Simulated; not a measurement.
# HfB₂/SiC/TaN, plane by plane

A film of SiC between HfB₂ and TaN, with empty space beyond the electrodes. The atoms were relaxed with PBE.

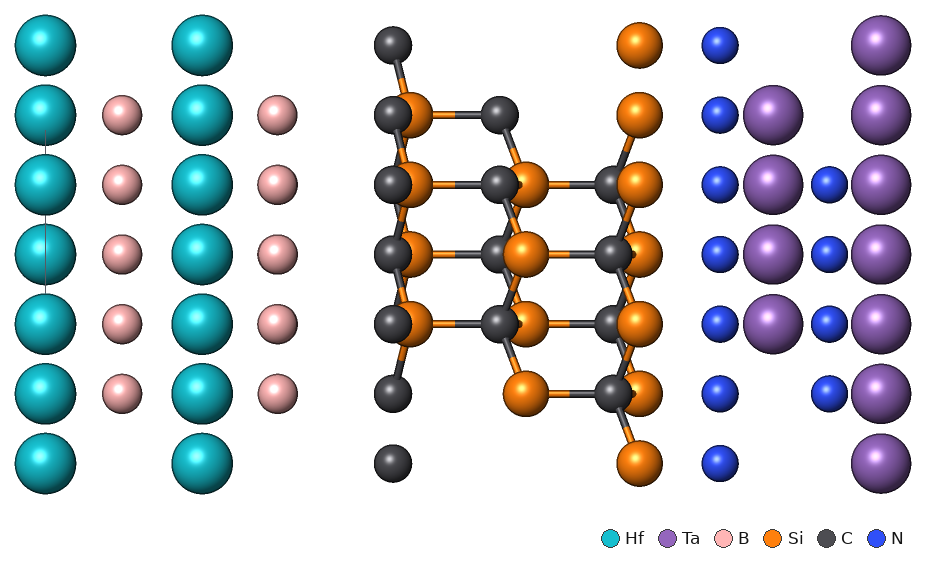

SiC has the zinc-blende structure here. Left to right the picture shows four planes of HfB₂, six planes that each hold Si or C, and four planes of TaN. From its first to its last plane the SiC film measures 5.48 Å. Next to it the electrodes' nearest planes stand 2.57 Å away on the left and 1.79 Å on the right. To share one net in the plane, the materials are stretched (+) or compressed (−) along the interface: HfB₂ by −1.7 % and TaN by −0.9 %.

| plane | atoms | distance to the next (Å) |
| --- | --- | --- |
| 1 | 1 Hf | 1.70 |
| 2 | 2 B | 1.78 |
| 3 | 1 Hf | 1.68 |
| 4 | 2 B | 2.57 |
| 5 | 1 C | 0.38 |
| 6 | 1 Si | 1.99 |
| 7 | 1 C | 0.58 |
| 8 | 1 Si | 1.94 |
| 9 | 1 C | 0.58 |
| 10 | 1 Si | 1.79 |
| 11 | 1 N | 1.18 |
| 12 | 1 Ta | 1.25 |
| 13 | 1 N | 1.15 |
| 14 | 1 Ta |  |

Run time: 43 s on 4 threads of Arm Neoverse V2, shared host (relaxation of atoms, PBE, Hf2Ta2Si3B4C3N2, 16 atoms, k-mesh 8×8×1, cutoff 420 eV).
